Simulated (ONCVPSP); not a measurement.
# Pseudopotential generation for copper: ONCV, LDA (Perdew-Wang 92)

Do these settings give a usable potential? It is generated, then checked for transferability, scattering, ghosts and hardness.

The numbers are computed with ONCVPSP 4.0.1.1 (patched build) (LDA (Perdew-Wang 92), scalar-relativistic, spin-unpolarised reference atom).

## (1) The atom and the settings

The settings as typed:

* element: copper (Cu, Z = 29)
* type: optimised norm-conserving Vanderbilt (ONCV)
* frozen core: [Ar]
* valence charge: 11
* reference configuration: 3d9 4s2
* partial waves: 4s: rc 2.20 bohr, ncon 4, nbas 8, qcut 2.7 1/bohr, 2 projectors, debl 0.3 Ha; p scattering state at 0.17 Ha: rc 2.15 bohr, ncon 5, nbas 8, qcut 3.4 1/bohr, 1 projector; 3d: rc 0.75 bohr, ncon 4, nbas 8, qcut 12.1 1/bohr, 3 projectors, debl 1.3 Ha; f scattering state at 0.38 Ha: rc 2.30 bohr, ncon 4, nbas 7, qcut 4.4 1/bohr, 1 projector
* local potential: polynomial inside 0.70 bohr (lpopt 5, dvloc0 3 Ha)
* core correction: Teter function, fcfact 3.75, rcfact 1.6

The nodes and maxima of the atom's own shells, from an earlier all-electron run, set the scale for the radii.

All-electron outer shells of the reference configuration (LDA (PZ), scalar-relativistic, ld1.x):

| shell | level (eV) | outermost node (bohr) | outermost maximum (bohr) |
| --- | --- | --- | --- |
| 3p | -77.17 | 0.26 | 0.62 |
| 3d | -9.79 | – | 0.60 |
| 4s | -6.05 | 0.88 | 2.13 |
| 4p | -1.29 | 0.96 | 3.07 |

## (2) The generation run

File Cu.dat:

```
# ATOM AND REFERENCE CONFIGURATION
# atsym  z   nc   nv     iexc    psfile
  Cu 29.00    5    2  -001012      upf
#
#   n    l    f
    1    0    2.00
    2    0    2.00
    2    1    6.00
    3    0    2.00
    3    1    6.00
    3    2    9.00
    4    0    2.00
#
# PSEUDOPOTENTIAL AND OPTIMIZATION
# lmax
    3
#
#   l,   rc,      ep,       ncon, nbas, qcut
    0    2.20    0.00    4    8    2.70
    1    2.15    0.17    5    8    3.40
    2    0.75    0.00    4    8   12.10
    3    2.30    0.38    4    7    4.40
#
# LOCAL POTENTIAL
# lloc, lpopt,  rc(5),   dvloc0
    4    5    0.70    3.00
#
# VANDERBILT-KLEINMAN-BYLANDER PROJECTORs
# l, nproj, debl
    0    2    0.30
    1    1    1.40
    2    3    1.30
    3    1    0.90
#
# MODEL CORE CHARGE
# icmod, fcfact, rcfact
    3    3.75    1.60
#
# LOG DERIVATIVE ANALYSIS
# epsh1, epsh2, depsh
   -2.00    5.00    0.02
#
# OUTPUT GRID
# rlmax, drl
    6.00    0.01
#
# TEST CONFIGURATIONS
# ncnf
    4
# nvcnf
#   n    l    f
    2
    3    2   10.00
    4    0    1.00
#
    2
    3    2   10.00
    4    0    0.00
#
    2
    3    2    9.00
    4    0    0.00
#
    2
    3    2    8.00
    4    0    0.00
#
```

On the command line:

```
$ oncvpsp.x < Cu.dat > Cu.out
```

The output, Cu.out (without the consistency checks and plot data):

```text
ONCVPSP  (Optimized Norm-Conservinng Vanderbilt PSeudopotential)
scalar-relativistic version 4.0.1.1, modified

#   n    l    f        energy (Ha)
    1    0    2.00    -3.2481129E+02
    2    0    2.00    -3.9181294E+01
    2    1    6.00    -3.3888387E+01
    3    0    2.00    -4.3884066E+00
    3    1    6.00    -2.8360573E+00
    3    2    9.00    -3.5991576E-01
    4    0    2.00    -2.2200894E-01

Reference configufation results
  iterations    32
  all-electron total energy (Ha)   -1.65218958D+03

Begin loop to  construct optimized pseudo wave functions
and semi-local pseudopoentials for all angular momenta

   Wellstate for l =  0  n =  5
     eigenvalue =   0.0780
     asymptotic potential =   0.5780
     half-point radius = 12.4082

Calculating optimized projector #   1

 for l=   0

    Fraction of norm inside rc  0.368201
    Optimizing pswf for qcut=   2.69 a_B^-1,  ecut=   3.63 Ha
    Residual kinetic energy error=  3.65D-03 Ha

    Energy error per electron        Cutoff
         Ha          eV             Ha
         0.01000     0.27211        2.59
         0.00100     0.02721        9.33
         0.00010     0.00272       32.56
         0.00001     0.00027       38.68

Calculating optimized projector #   2

 for l=   0

    Fraction of norm inside rc  0.085257
    Optimizing pswf for qcut=   2.69 a_B^-1,  ecut=   3.63 Ha
    Residual kinetic energy error=  1.36D-03 Ha

    Energy error per electron        Cutoff
         Ha          eV             Ha
         0.01000     0.27211        1.22
         0.00100     0.02721        3.90
         0.00010     0.00272       14.24
         0.00001     0.00027       43.10

WARNING wellstate: moderately localized bound state found for n= 4 l=  1
WARNING scattering state with energy  0.05000000
WARNING will be used for the first projector

   Wellstate for l =  1  n =  4
     eigenvalue =   0.0500
     asymptotic potential =   0.5500
     half-point radius =  4.3941

Calculating optimized projector #   1

 for l=   1

    Fraction of norm inside rc  0.255440
    Optimizing pswf for qcut=   3.40 a_B^-1,  ecut=   5.78 Ha
    Residual kinetic energy error=  3.40D-04 Ha

    Energy error per electron        Cutoff
         Ha          eV             Ha
         0.01000     0.27211        1.34
         0.00100     0.02721        4.44
         0.00010     0.00272        8.41
         0.00001     0.00027       23.75

   Wellstate for l =  2  n =  4
     eigenvalue =   0.9401
     asymptotic potential =   1.4401
     half-point radius =  3.1355

   Wellstate for l =  2  n =  5
     eigenvalue =   2.2401
     asymptotic potential =   2.7401
     half-point radius =  3.2741

Calculating optimized projector #   1

 for l=   2

    Fraction of norm inside rc  0.441279
    Optimizing pswf for qcut=  12.08 a_B^-1,  ecut=  72.93 Ha
    Residual kinetic energy error=  6.57D-02 Ha

    Energy error per electron        Cutoff
         Ha          eV             Ha
         0.01000     0.27211      236.76
         0.00100     0.02721      410.02
         0.00010     0.00272      527.77
         0.00001     0.00027      735.83

Calculating optimized projector #   2

 for l=   2

    Fraction of norm inside rc  0.068985
    Optimizing pswf for qcut=  12.08 a_B^-1,  ecut=  72.93 Ha
    Residual kinetic energy error=  1.33D-02 Ha

    Energy error per electron        Cutoff
         Ha          eV             Ha
         0.01000     0.27211       75.90
         0.00100     0.02721      221.32
         0.00010     0.00272      530.24
         0.00001     0.00027      671.13

Calculating optimized projector #   3

 for l=   2

    Fraction of norm inside rc  0.048770
    Optimizing pswf for qcut=  12.08 a_B^-1,  ecut=  72.93 Ha
    Residual kinetic energy error=  1.52D-02 Ha

    Energy error per electron        Cutoff
         Ha          eV             Ha
         0.01000     0.27211       77.42
         0.00100     0.02721      446.01
         0.00010     0.00272      545.63
         0.00001     0.00027      690.72

   Wellstate for l =  3  n =  4
     eigenvalue =   0.3800
     asymptotic potential =   0.8800
     half-point radius =  7.8046

Calculating optimized projector #   1

 for l=   3

    Fraction of norm inside rc  0.009529
    Optimizing pswf for qcut=   4.40 a_B^-1,  ecut=   9.68 Ha
    Residual kinetic energy error=  5.51D-06 Ha

    Energy error per electron        Cutoff
         Ha          eV             Ha
         0.01000     0.27211        1.02
         0.00100     0.02721        2.26
         0.00010     0.00272        5.37
         0.00001     0.00027        8.79

Construct Vanderbilt / Kleinmman-Bylander projectors

B matrix Hermiticity error, ll=   0
   1   2    6.4634E-06

  Orthonormal projector coefficients  1.4584E+01  4.9373E+00

B matrix Hermiticity error, ll=   2
   1   2    1.6908E-04
   1   3   -3.0663E-04
   2   3    6.6169E-05

  Orthonormal projector coefficients -3.7540E+02 -3.0044E+01 -1.1990E+01

Model core correction analysis
  based on d2Exc/dn_idn_j

d2excae - all-electron derivatives

   -2.639540D-02   -6.601762D-03
   -6.600611D-03   -2.995410D-02

d2excps - pseudofunction derivatives with no core correction

   -4.642423D-02   -7.786383D-03
   -7.785287D-03   -3.034599D-02

rms 2nd derivative error    1.005130E-02

rmatch, rhocmatch    0.9391    7.5814

Teter function model core charge with specified parameters

d2excps - pseudofunction derivatives with core correction

   -3.258440D-02   -6.296430D-03
   -6.295293D-03   -2.940054D-02

rms 2nd derivative error    3.114349E-03

Pseudoatom total energy  -50.315602

Diagnostic tests using Vanderbilt-Kleinman-Bylander pseudopotentials
  1 or more projectors used as specified by nproj input data

   l    rcore       rmatch      e in        delta e   norm test  slope test

   0   2.2090325   2.2761035  -0.2220089  -0.0000007   1.0000199   1.0000366
   0   2.2090325   2.2761035   0.0779911   0.0000003   1.0000647   1.0000647

   1   2.1568015   2.2222867   0.0500000   0.0000014   1.0000005   1.0000005

   2   0.7526024   0.7754530  -0.3599158   0.0000463   1.0001722   1.0001499
   2   0.7526024   0.7754530   0.9400842   0.0000174   1.0004017   1.0004017
   2   0.7526024   0.7754530   2.2400842  -0.0000065   1.0004756   1.0004756

   3   2.3034987   2.3734379   0.3800000   0.0000070   1.0000012   1.0000012

 Testing for bound ghosts
   n   l    E NL Schr. Eq   E Basis Diag.   E Cutoff

       0                       -7.796288     53.43  WARNING - GHOST(-)
   1   0       -0.222010       -0.217745     53.43

       1                       -1.781132     47.32  WARNING - GHOST(-)
   2   1       -0.047232       -0.015173     47.32

       2                       -7.208492    781.05  WARNING - GHOST(-)
   3   2       -0.359870       -0.284214    781.05

 Testing for highly-localized positive-energy ghosts
       l    <radius>/rc     E Basis Diag.   E Cutoff

       3        0.387583        1.277093     39.81  WARNING - GHOST(+)

Test configuration 0

   n   l     f        eae           eps        diff
   1   0  2.0000 -324.81129017
   2   0  2.0000  -39.18129372
   2   1  6.0000  -33.88838731
   3   0  2.0000   -4.38840659
   3   1  6.0000   -2.83605726
   3   2  9.0000   -0.35991576   -0.35986950    4.63D-05
   4   0  2.0000   -0.22200894   -0.22200968   -7.41D-07

    Total energies and differences
      AE_ref= -1.65218958D+03  AE_tst= -1.65218958D+03  dif=  0.00D+00
      PS_ref= -5.03156023D+01  PS_tst= -5.03156023D+01  dif=  5.68D-14
      PSP excitation error= -5.68D-14

Test configuration 1

   n   l     f        eae           eps        diff
   1   0  2.0000 -324.61996195
   2   0  2.0000  -38.96871653
   2   1  6.0000  -33.67802090
   3   0  2.0000   -4.19494765
   3   1  6.0000   -2.64713068
   3   2 10.0000   -0.19566612   -0.19307462    2.59D-03
   4   0  1.0000   -0.17853985   -0.17995208   -1.41D-03

    Total energies and differences
      AE_ref= -1.65218958D+03  AE_tst= -1.65226354D+03  dif= -7.40D-02
      PS_ref= -5.03156023D+01  PS_tst= -5.03869422D+01  dif= -7.13D-02
      PSP excitation error= -2.61D-03

Test configuration 2

   n   l     f        eae           eps        diff
   1   0  2.0000 -324.93950587
   2   0  2.0000  -39.27851046
   2   1  6.0000  -33.98869132
   3   0  2.0000   -4.51415194
   3   1  6.0000   -2.96742625
   3   2 10.0000   -0.51474213   -0.51142682    3.32D-03

    Total energies and differences
      AE_ref= -1.65218958D+03  AE_tst= -1.65195377D+03  dif=  2.36D-01
      PS_ref= -5.03156023D+01  PS_tst= -5.00750470D+01  dif=  2.41D-01
      PSP excitation error= -4.75D-03

Test configuration 3

   n   l     f        eae           eps        diff
   1   0  2.0000 -325.56606652
   2   0  2.0000  -39.91728589
   2   1  6.0000  -34.62600406
   3   0  2.0000   -5.13741963
   3   1  6.0000   -3.58579148
   3   2  9.0000   -1.10195248   -1.10215959   -2.07D-04

    Total energies and differences
      AE_ref= -1.65218958D+03  AE_tst= -1.65115671D+03  dif=  1.03D+00
      PS_ref= -5.03156023D+01  PS_tst= -4.92803968D+01  dif=  1.04D+00
      PSP excitation error= -2.33D-03

Test configuration 4

   n   l     f        eae           eps        diff
   1   0  2.0000 -326.33765681
   2   0  2.0000  -40.70874886
   2   1  6.0000  -35.41544802
   3   0  2.0000   -5.88589633
   3   1  6.0000   -4.32660177
   3   2  8.0000   -1.80999410   -1.82755337   -1.76D-02

    Total energies and differences
      AE_ref= -1.65218958D+03  AE_tst= -1.64970991D+03  dif=  2.48D+00
      PS_ref= -5.03156023D+01  PS_tst= -4.78259524D+01  dif=  2.49D+00
      PSP excitation error= -9.98D-03
```

It took 3.6 s on 1 thread of Intel Xeon 6975P-C, shared host.

The projector energies used in the p channel were 0.050 Ha; the program set a typed value aside.

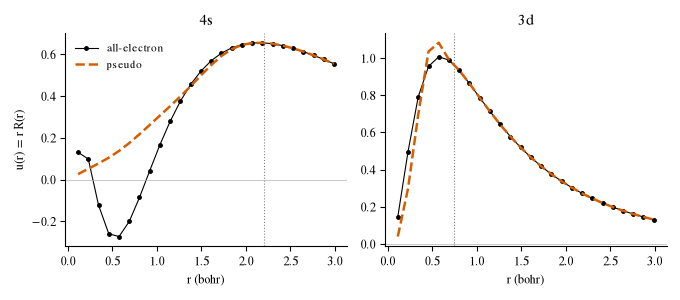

All-electron and pseudo partial waves (4s, 3d), with the matching radii dotted. The curves join 26 sampled radii, too few to resolve the innermost nodes.

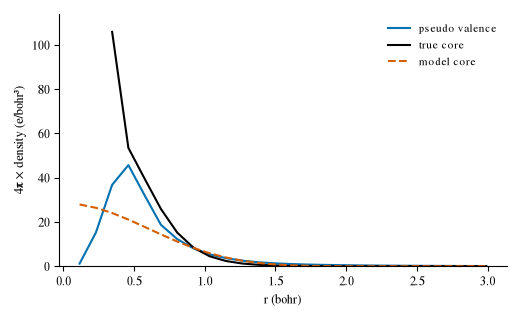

Valence density, true core and model core. The true core is left out near the nucleus, where the program caps it.

## (3) Transferability, from the output's test configurations

Excitation and ionisation energies from 3d9 4s2, with the error of the potential.

```tsv
valence configuration	charge	ΔE all-electron (eV)	error AE − PS (meV)
3d10 4s1	0	-2.012	-71
3d10 4s0	+1	6.417	-129
3d9 4s0	+2	28.106	-63
3d8 4s0	+3	67.475	-272
```

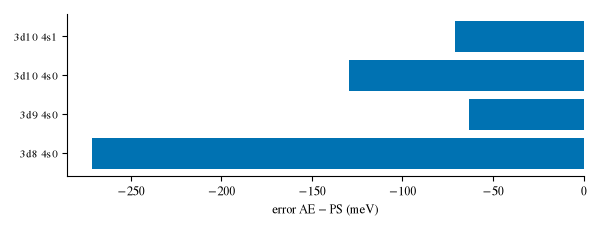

Error of the potential in each test configuration.

## (4) Scattering by logarithmic derivatives

Taken from the files of the generation run. The phase is arctan(r·R′/R) of the radial function R, unwrapped, with energies in Ha. A pole is an energy at which the radial function vanishes at the test radius. The pseudo phase is shifted by a multiple of π to meet the all-electron one at the reference energy. Levels narrower than the energy grid can be missing from the poles. The last column is the largest difference on the grid between −0.5 and +0.5 Ha.

| channel | radius (bohr) | reference (Ha) | poles AE | poles PS | window around the reference with phases within 0.05 rad (Ha) | largest difference near zero (rad) |
| --- | --- | --- | --- | --- | --- | --- |
| s | 2.24 | -0.22 | 1.10 | 1.10 | below 2.6 | 0.000 |
| p | 2.18 | 0.05 | 1.88 | -1.77, 1.79 | -1.7 to 2.6 | 0.002 |
| d | 0.76 | -0.36 | none | none | the whole range | 0.000 |
| f | 2.33 | 0.38 | 3.00 | 1.27, 3.21 | below 1.2 | 0.000 |

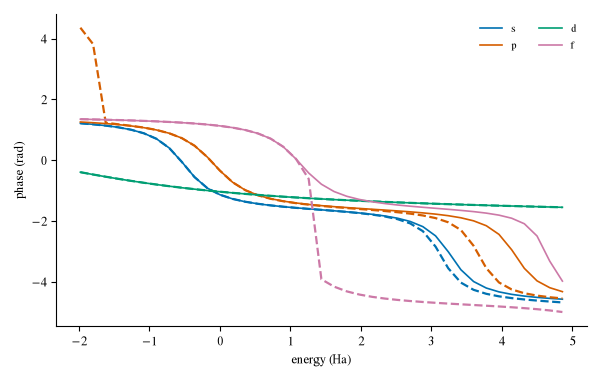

Phases by channel: all-electron solid, pseudo dashed.

## (5) Convergence and ghost test

Read off the output, the cutoffs (Ha) at which the residual kinetic energy of the hardest occupied pseudo-wave falls to 1 and 0.1 mHa per electron: 410 Ha and 528 Ha.

The program's own ghost test: GHOST(-) flagged for s at -212.1 eV, p at -48.5 eV, d at -196.2 eV; GHOST(+) flagged for f at 34.8 eV.

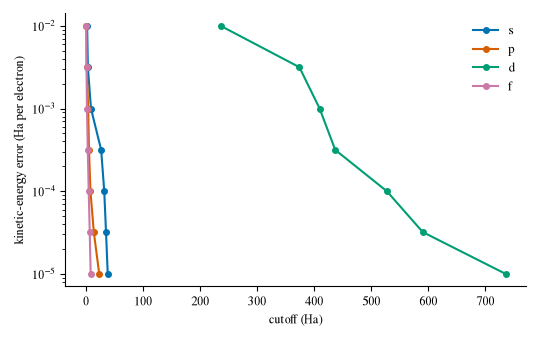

Convergence profile of the first projector's wave in each channel.

## (6) Summary of results

| quantity | value |
| --- | --- |
| cutoffs for 1 and 0.1 mHa per electron, occupied waves | 410 Ha and 528 Ha |
| bound ghosts | s at -212.15 eV, p at -48.47 eV, d at -196.15 eV |
| GHOST(+) flags | f at 35 eV |
| largest test error (AE − PS) | -272 meV, for 3d8 4s0 |
| largest phase difference near zero energy, channels read | 0.002 rad |
| rms error of d²Exc/dn², without and with the model core | 10.05 and 3.11 mHa |
| projector energies reset by the program | p: 0.050 Ha |

**Reading.** A bound ghost (s, p, d) makes it unfit for use: electrons can fall into a state that the atom doesn't have. By total energies transferability is poor: the largest error is 272 meV on 67.5 eV, for 3d8 4s0. That test lies far up in energy; among those under 40 eV, nearer to bonding, the largest error is 129 meV. The potential is very hard: the looser tolerance needs 410 Ha. At the looser tolerance the 3d wave is the slowest; 4s needs 9 Ha. Near zero energy the phases of the channels with partial waves agree within 0.002 rad. The pseudo curves have poles with no partner nearby in the atom's: p at -1.77 Ha, f at 1.27 Ha. At positive energy that is a spurious or a displaced resonance. The program also flags highly localised states, GHOST(+) (f).
